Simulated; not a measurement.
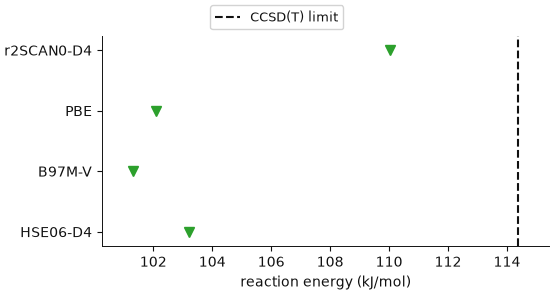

Electronic reaction energy of Si₂NH₅ClF (F[SiH2]N[SiH2]Cl) + GeSiH₅Cl ([SiH3][GeH2][Cl]) → Si₃NH₈Cl ([SiH3][SiH2]N[SiH2]Cl) + GeH₂ClF ([F][GeH2][Cl]) (SMILES in brackets) at several levels (functionals in def2-TZVPP unless a basis is named), isolated molecules at PBE0-D4 triple-zeta geometries, minima by their frequencies, no zero-point or thermal terms. The line is frozen-core CCSD(T) at the basis limit (MP2 extrapolated from triple and quadruple zeta, plus CCSD(T) less MP2 in a smaller set). No dispersion term is added to PBE. The limit lies 4.8 kJ/mol from CCSD(T)/def2-TZVPP, so the line itself is uncertain by a part of that.

Question: What range do the values span, the line included?

Answer: From 101.3 kJ/mol (B97M-V) to 114.4 kJ/mol (CCSD(T) limit).

Question: Which level comes closest to the line (CCSD(T) limit), and which misses most?

Answer: Closest r2SCAN0-D4 (110.0 kJ/mol), against 114.4 kJ/mol; farthest B97M-V (101.3 kJ/mol).

Note: no scalar relativity up to krypton; outer-core shells are correlated without core-valence functions, which makes the correlated values less sure; one conformer of each flexible molecule.
